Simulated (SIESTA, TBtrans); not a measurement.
# Transport through 7 layers of MgO(001) between V(100) leads (relaxed at zero bias, lead layers held), part 4 of 4

Which level of theory is enough for the transmission of 7 layers of MgO(001) between V(100) leads (relaxed at zero bias, lead layers held)? The current runs along the third cell vector; the first and last atoms are layers of the leads.

SIESTA 5.4.2 and TBtrans 5.4.2; PBE, numerical atomic orbitals (DZP), PseudoDojo norm-conserving files converted to PSML; other levels are named step by step (the session's first sound run).

So far, conductance (G₀): step 5 (transmission at zero bias, case PBE, DZP, periodic) 5.2e-7. Also open channels of the lead: step 5 2.54.

### Step 7. Transmission at zero bias, case basis SZP

This step: PBE, numerical atomic orbitals (SZP), PseudoDojo norm-conserving files converted to PSML; Hamiltonian of the periodic cell between leads' self-energies (TBtrans 5.4.2).

The input, TBT.fdf:

```
TS.Voltage 0 eV
TBT.HS DEV.TSHS
%block TBT.k
  18 0 0 0.0
  0 18 0 0.0
  0 0 1 0.0
%endblock TBT.k
%block TBT.Contour.line
  from -1.02 eV to 1.02 eV
  delta 0.04 eV
  method mid-rule
%endblock TBT.Contour.line
TBT.T.Bulk true
TBT.DOS.Gf true
TBT.T.Eig 0
TBT.Elecs.Eta 0.0001 eV
%include DEV.fdf
```

Launch:

```bash
OMP_NUM_THREADS=1 mpirun -n 4 tbtrans TBT.fdf > szp.tbt0.out
```

The log of the run:

```text
[set-up: chosen lines alone; mixer, timer, moment and ruler lines and repeats of a warning are left out throughout]
                           *  WELCOME TO TBtrans  *
reinit: Reading from file TBT.fdf
reinit: System Label: DEV
tbt: Number of transport k-points = 164
tbt: Electronic temperature (reference)             =  300.0000 K
tbt: No applied bias
tbt:           >> Electrodes <<
tbt: >> Left
tbt:   Chemical shift                               =    0.000000 eV
tbt:   Electronic temperature                       =  300.000000 K
[...]
tbt:   Chemical shift                               =    0.000000 eV
tbt:   Electronic temperature                       =  300.000000 K
tbt:   Electrode self-energy imaginary Eta          =  0.1000E-03 eV
ts:              >> TBtrans contour <<
 Left principal cell is perfect!
 Right principal cell is perfect!
Region (19): [A]-device
  [ 7 -- 25 ]
  [ 1 -- 6 ]
  [ 26 -- 31 ]
  [ 22 -- 25 ]
Region (4): [TRI] device region
tbt: [memory] sum of electrode and sparse: 8.009 MB
tbt: Estimated file size of DEV.TBT.nc: 10.954 MB
[...]
Currents (ensure entire Fermi function window):
Left -> Right, V [V] / I [A]:  0.00000     V /  0.00000     A
Left -> Right, V [V] / P [W]:  0.00000     V /  0.00000     W
```

The job ended after 1.8 min (4 MPI ranks of Arm Neoverse V1, shared host; peak memory 0.2 GiB).

Numbers from this step:

- transmission at the Fermi level: 6.15e-7
- open channels of the lead: 2.562
- conductance: 1.15e-6 G₀
- conductance per area: 9.99e8 S/m²

One spin. Transmission against energy, zero at the Fermi level:

```
energy (eV)  transmission
     -1.000        2.3e-6
     -0.880        4.5e-6
     -0.760        1.3e-6
     -0.640        1.6e-6
     -0.520        8.2e-7
     -0.400        8.8e-7
     -0.280        1.9e-6
     -0.160        1.2e-6
     -0.040        1.2e-6
      0.000        6.2e-7
      0.040        6.2e-7
      0.160        3.9e-6
      0.280        1.8e-5
      0.400        1.0e-5
      0.520        5.9e-6
      0.640        2.2e-4
      0.720        0.0110
      0.760       0.00577
      0.880       0.00311
      1.000        0.0159
```

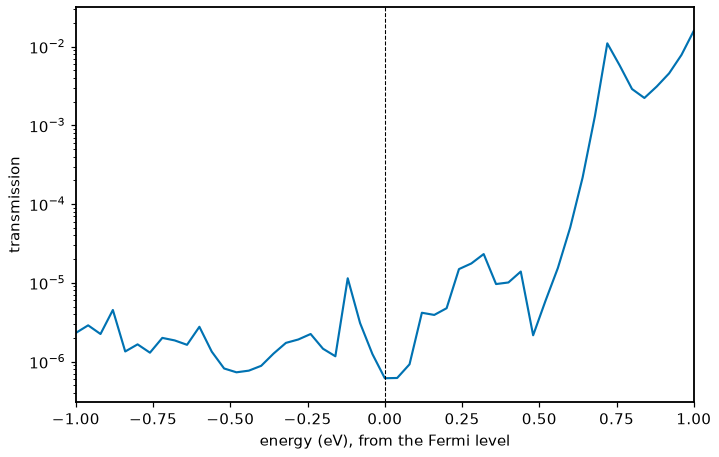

Transmission against energy.

The conductance is 1.2e-6 G0, 2.2 times that of the case PBE, DZP, periodic. That is a thermal mean; T at the Fermi level itself gives 6.2e-7 G0, and T(E) is not smooth near it. Per area that is a resistance of 1001 Ω µm².

### Step 8. The ladder of levels

This step: transmission of one junction over levels of basis, functional and code, with cost (SIESTA post-processed).

The levels are set side by side. They share one geometry, unless a row names other leads, so they differ by the settings that each row names.

Times from shared hosts. Ladder, by row:

| level | program | T at E_F, sum over listed spins | conductance (G0) | r.m.s. of T(E) from the first row | core-minutes, all zero-bias steps |
| --- | --- | --- | --- | --- | --- |
| PBE, DZP, periodic | TBtrans | 2.20e-7 | 5.22e-7 | 0 | 55.81 |
| basis SZP | TBtrans | 6.15e-7 | 1.15e-6 | 0.002649 | 23.31 |

1e-10 stands for smaller values and for energies where a level's lead has no channel. The transmission by energy, zero at the Fermi level:

```
energy (eV)  PBE, DZP, periodic  basis SZP
     -1.000              4.3e-7     2.3e-6
     -0.840              3.1e-7     1.3e-6
     -0.680              1.9e-7     1.9e-6
     -0.520              1.6e-7     8.2e-7
     -0.400              1.5e-7     8.8e-7
     -0.240              1.9e-7     2.2e-6
     -0.080              2.0e-7     3.1e-6
      0.000              2.2e-7     6.2e-7
      0.080              5.6e-7     9.2e-7
      0.240             0.00249     1.5e-5
      0.400              5.7e-6     1.0e-5
      0.520              8.9e-7     5.9e-6
      0.680              2.5e-5    0.00132
      0.800             0.00965    0.00289
      0.840             0.00496    0.00223
      0.920              0.0130    0.00457
      1.000             0.00888     0.0159
```

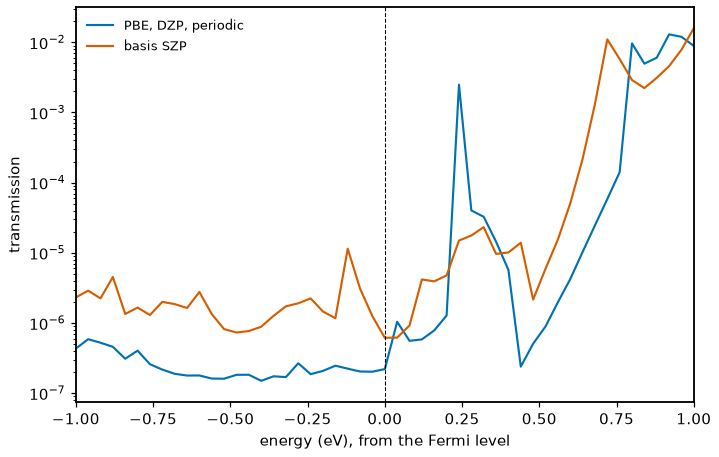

Transmission against energy.

### Step 9. What came out

```json
{
  "conductance, PBE, DZP, periodic": "5.2e-7 G₀",
  "conductance, basis SZP": "1.2e-6 G₀",
  "largest force component left on a free atom in the relaxation shown, at its settings": "0.0969 eV/Å"
}
```

**Reading.** The conductance is 5.2e-7 G0 by PBE, DZP, periodic and spans 5.2e-7 (PBE, DZP, periodic) to 1.2e-6 G0 (basis SZP) over the 2 levels of the ladder counted here; side tests aren't counted. So the choice decides the result. In the case PBE, DZP, periodic the junction passes 2.1e-5 % of what the lead's channels allow, which is tunnelling. A band edge or a sharp feature lies within a few thermal energies of the Fermi level, so the conductance differs from T(E_F), and it and the thermopower move with small shifts of the levels. Among rungs that give a conductance the cost spans 23 to 56 core-minutes on shared hosts, where costs within about 30 % count as alike and the number of cycles enters too; no other level comes within 10 % of the conductance by PBE, DZP, periodic. In the case PBE, DZP, periodic T(E) doesn't run one way near the Fermi level; it lies from 2.0e-7 to 1.0e-6 within 0.08 eV. The transverse mesh and the energy step were not refined, so the conductance is not shown to be converged. The join to the bulk electrodes is poor in 1 of the transmission runs shown, as the density of states beside them shows, so differences of a few per cent between cases aren't significant. The barrier is strained to the lead's lattice, with one termination and registry; semilocal functionals give it too small a gap. Of the session's 8 records, 1 is not shown: repeated electrode runs and relaxations, cycles of the same form as earlier ones, some side tests of settings, or summaries that rest on unsound runs.

[Logs are printed without paths, hosts, clocks, repeated set-up lines and the standing remarks that a program may print on its own settings, such as how far it seeks lower states.]

[Hosts, paths, dates, database ids (printed as entryN), source tags and the programs' standing remarks are cut or masked in the printed files.]

[The hand estimate by Mott's formula is printed only where it lies within 25 % of the full integral.]
